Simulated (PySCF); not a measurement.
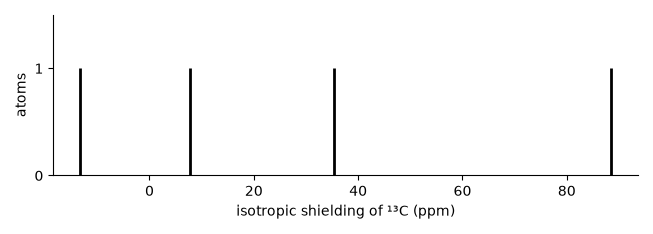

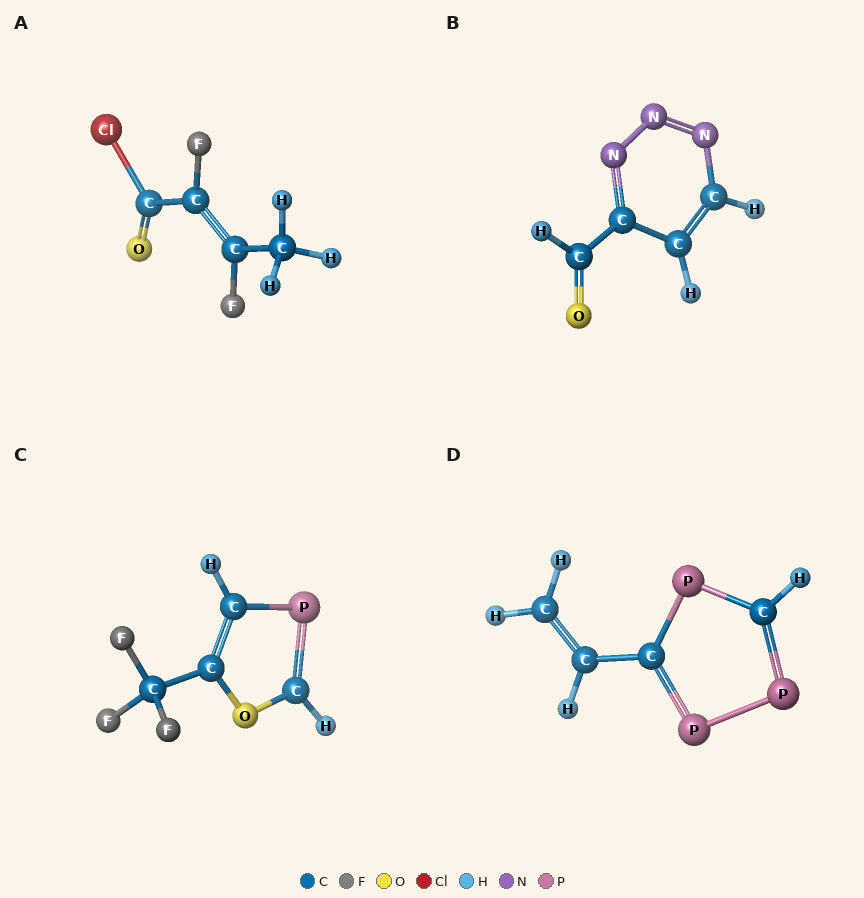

The sticks are computed shieldings of one of the molecules, for one fixed geometry (GFN2-xTB) with near-equal lines merged to their mean. Low shielding means a high chemical shift. Method: GIAO PBE0/pcSseg-1 NMR shielding, non-relativistic, gas phase (PySCF 2.14.0).

Which molecule gives this pattern?

Answer. D, `C=Cc1ppc[p-]1`. Its 4 C atoms give lines at −13.4, 7.8, 35.4, 88.6 ppm.

The geometry is semi-empirical. Around P such bond lengths and angles can be off by a tenth of an ångström or more and by several degrees, and values that hang on the shape move with them.

Run times: 4 timed runs behind this (PBE0/pcSseg-1 NMR shielding; inputs of 11 atoms) needed 48 to 54 s of wall time each, on one thread (processor not recorded).
